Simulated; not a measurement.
# Calculations on C$_{3}$H$_{11}$FSi$_{2}$

Part 1: Relaxation

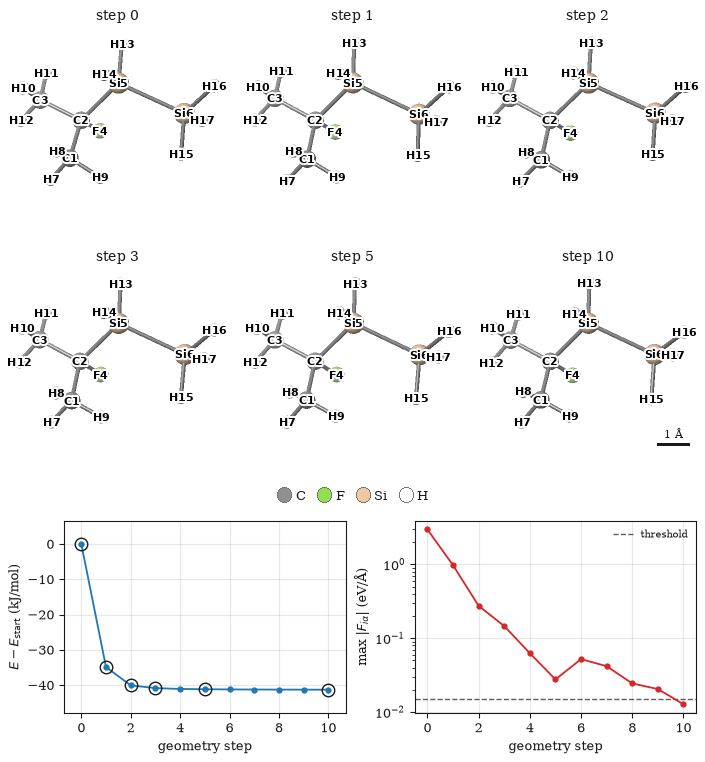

Frames of a relaxation of C₃H₁₁FSi₂, marked on the history of the run. The picture is a ball-and-stick view, seen at a tilt.

The run was meant to prepare an end point of a later path (torsion) calculation, from a guessed geometry; whether the relaxed structure still is that end point isn't judged here.

The calculation used RKS PBE-D4/6-31G*. (no spin polarisation; force threshold 0.015 eV/Å; at most 40 steps)

> Describe the path.

The atom that moves furthest after the best rigid fit is H15 (0.32 Å). Largest moves by element: H 0.32 Å, F 0.14 Å, C 0.09 Å, Si 0.06 Å. Near-neighbour distances that change, for instance: C2–F4 1.357 → 1.436 Å, C1–H9 1.168 → 1.102 Å, Si5–H14 1.449 → 1.507 Å, Si5–H13 1.451 → 1.503 Å. Among the angles between lasting bonds that change: H11–C3–H12 102.2° → 108.4°, C1–C2–C3 106.3° → 112.3°, H7–C1–H9 102.8° → 108.1°. The energy falls by 41.3 kJ/mol in 10 geometry steps. Largest force component: 3 eV/Å at the start, 0.013 eV/Å at the end. From step 0 to 1: H13 moves most (0.10 Å), energy −34.9 kJ/mol. From step 1 to 2: H8 moves most (0.07 Å), energy −5.17 kJ/mol. From step 2 to 3: H15 moves most (0.15 Å), energy −0.77 kJ/mol. From step 3 to 5: H15 moves most (0.08 Å), energy −0.33 kJ/mol. From step 5 to 10: H15 moves most (0.09 Å), energy −0.12 kJ/mol.

Part 2: Relaxation

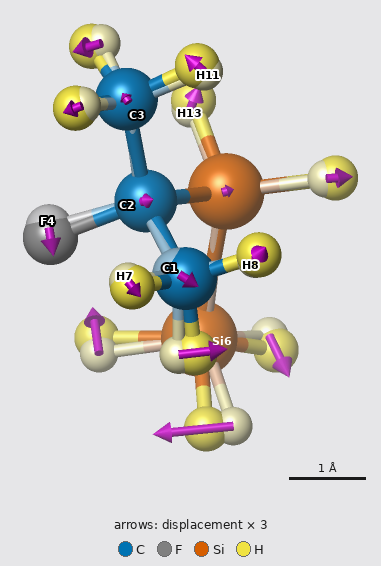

A relaxation of C₃H₁₁FSi₂. The starting structure is drawn faded, the final one solid; purple arrows show the displacements, magnified 3 times. The two geometries are superimposed by the best rigid fit.

Style: ball-and-stick. Shown from a free direction.

The run was meant to prepare an end point of a later path (torsion) calculation, from a guessed geometry; whether the relaxed structure still is that end point isn't judged here.

Method: RKS PBE-D4/6-31G*. Settings: no spin polarisation; force threshold 0.015 eV/Å; at most 40 steps.

Atoms of which element are displaced furthest, and by how much?

Hydrogen: up to 0.36 Å, against 0.13 Å for fluorine.

What did the optimiser do to the structure, and how much energy did it gain?

An H atom moves most after the best rigid fit: 0.36 Å. By element the largest moves are H 0.36 Å, F 0.13 Å, C 0.11 Å, Si 0.06 Å. Some distances before and after: C–F 1.357 → 1.436 Å, C–H 1.168 → 1.103 Å, H–Si 1.449 → 1.507 Å, C–Si 1.899 → 1.935 Å. Among the angles between lasting bonds that change: C–C–C 106.3° → 112.4°, H–C–H 102.2° → 108.3°, H–C–H 102.8° → 108.1°. Over 10 geometry steps the energy falls by 9.94 kcal/mol. Largest force component: 3 eV/Å at the start, 0.014 eV/Å at the end.

Part 3: Path

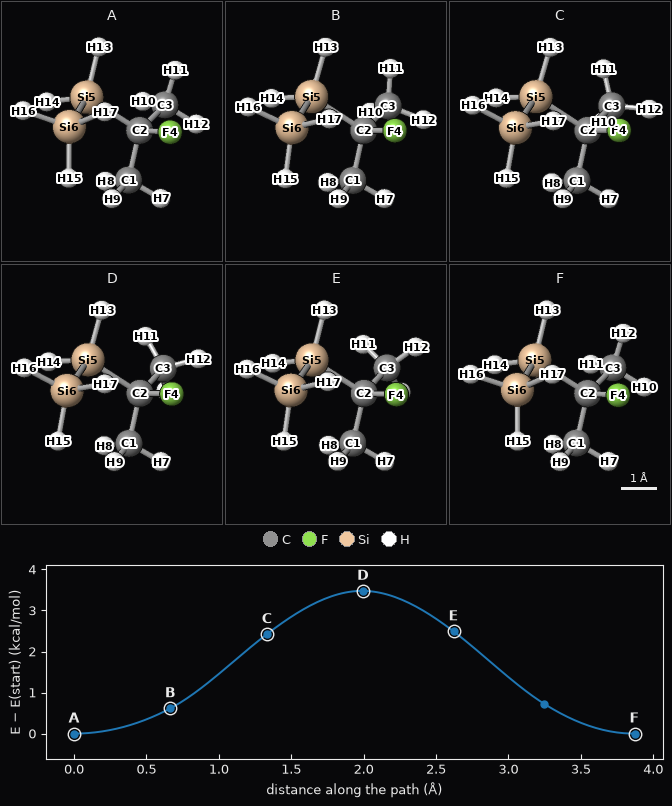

A nudged-elastic-band calculation for C₃H₁₁FSi₂. Images are numbered from 0 (start) to 6 (end). Frames A to F are images 0, 1, 2, 3, 4, 6. Style: ball-and-stick. Shown from a free direction.

Level of theory: RKS PBE-D4/6-31G*. Run with 5 movable images; climbing image; force threshold 0.05 eV/Å; iteration limit 60; starting path through a guess of the saddle point.

Q: What happens along the path, and what is the barrier?

A: The motion is a rotation about the C2–C3 bond by about 120°. No bond forms or breaks between the ends. Bond angles that change up to the highest image, for instance: C2–C3–H11 111.2° → 113.5°, C2–C3–H12 110.1° → 107.9°. The two ends have the same energy, and the highest point, image 3, lies 3.48 kcal/mol above the start. The band converged in 6 iterations. The largest component of the band force went from 5.4 to 0.025 eV/Å. The climbing image converged on the top of the path. Its vibrational analysis gives one imaginary mode (241i cm⁻¹), as a transition state must have.

The PBE-D4/6-31G* vibrational analysis behind this took 2.3 min on 2 threads of Intel Xeon Platinum 8488C (Sapphire Rapids), with a peak memory of 0.21 GiB. The command was `dft run input.yaml --threads 2 --pin off --max-ram 3072MiB --backend cpu --events-out ev --progress --plain --runs-dir out`. The host was shared, so the time is rough. The program was a development build.
